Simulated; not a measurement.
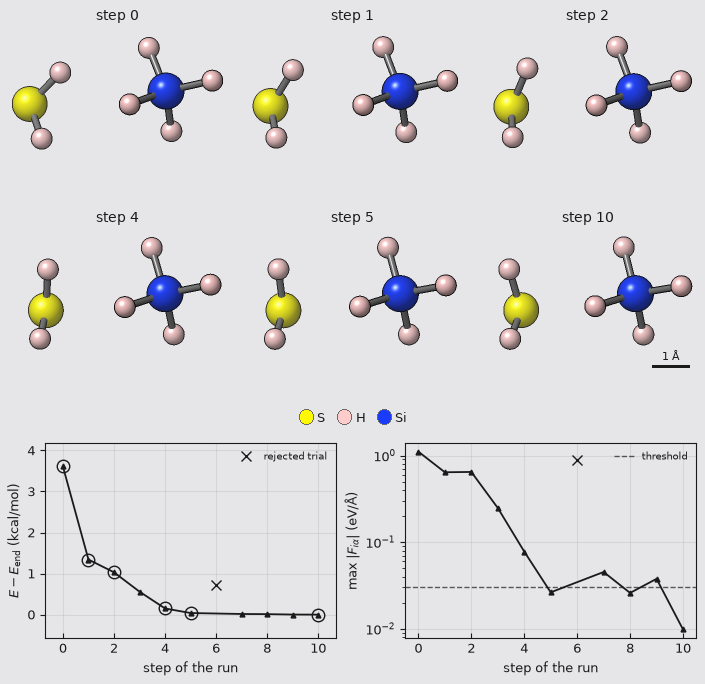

Frames of a relaxation of SiH₆S (coarse preliminary run), marked on the history of the run. Style: ball-and-stick. Shown at a tilt.

Level of theory: RKS PBE-D4/def2-SVP.

Input
```yaml
crystal:
  periodic: [false, false, false]
  atoms:
    - {symbol: S, position_ang: [0.053500, -0.301100, -2.801300]}
    - {symbol: H, position_ang: [-0.967700, 0.358300, -2.267700]}
    - {symbol: H, position_ang: [0.819000, -0.087100, -1.739500]}
    - {symbol: Si, position_ang: [0.016500, 0.003000, 1.371600]}
    - {symbol: H, position_ang: [-1.042900, -0.951800, 1.058700]}
    - {symbol: H, position_ang: [1.273500, -0.460300, 0.781400]}
    - {symbol: H, position_ang: [0.168800, 0.140000, 2.815300]}
    - {symbol: H, position_ang: [-0.320800, 1.298900, 0.781400]}
basis:
  gaussian: {orbitals: def2-SVP}
hamiltonian: {xc: pbe, dispersion: d4}
relax: {f_tol: 0.03, max_steps: 250}
```

Command:
```bash
dft run in.yaml --threads 2 --pin off --events-out ev --progress --plain --max-ram 5222MiB
```

Q: Describe the path.

A: The largest moves after the best rigid fit, 0.61 Å, are those of S1 and H3. Largest moves by element: H 0.61 Å, S 0.60 Å, Si 0.07 Å. Near-neighbour distances that change, for instance: Si4–H7 1.458 → 1.507 Å, Si4–H5 1.460 → 1.500 Å, S1–H2 1.328 → 1.361 Å. After 9 accepted moves (10 points after the start) the energy has fallen by 3.61 kcal/mol. Largest force component: 1.1 eV/Å at the start, 0.0098 eV/Å at the end. The line search rejected the trial step at point 6 of the run, counted from 0. The forces were under the threshold at step 5 (counted from 0), but the run went on from there. From step 0 to 1: S1 moves most (0.20 Å), energy −2.27 kcal/mol. From step 1 to 2: S1 moves most (0.16 Å), energy −0.31 kcal/mol. From step 2 to 4: H3 moves most (0.26 Å), energy −0.88 kcal/mol. From step 4 to 5: H3 moves most (0.12 Å), energy −0.11 kcal/mol. From step 5 to 10: H3 moves most (0.12 Å), energy −0.04 kcal/mol.

```tsv
step	E − E(0), kcal/mol	largest force component, eV/Å	note
0	0.00	1.1087	
1	-2.27	0.6409	
2	-2.58	0.6463	
3	-3.05	0.2483	
4	-3.46	0.0778	
5	-3.57	0.0263	
6	-2.88	0.8819	rejected
7	-3.59	0.0452	
8	-3.60	0.0259	
9	-3.61	0.0377	
10	-3.61	0.0098
```

Limits of the set-up: the start holds two separate molecules, 2.6 Å apart at their closest, whose relative position is a soft coordinate.

The run behind this (8 atoms in its input) took 9 s of wall time on 2 threads of Arm Neoverse V1. The host was shared with other jobs. The program was a development build.
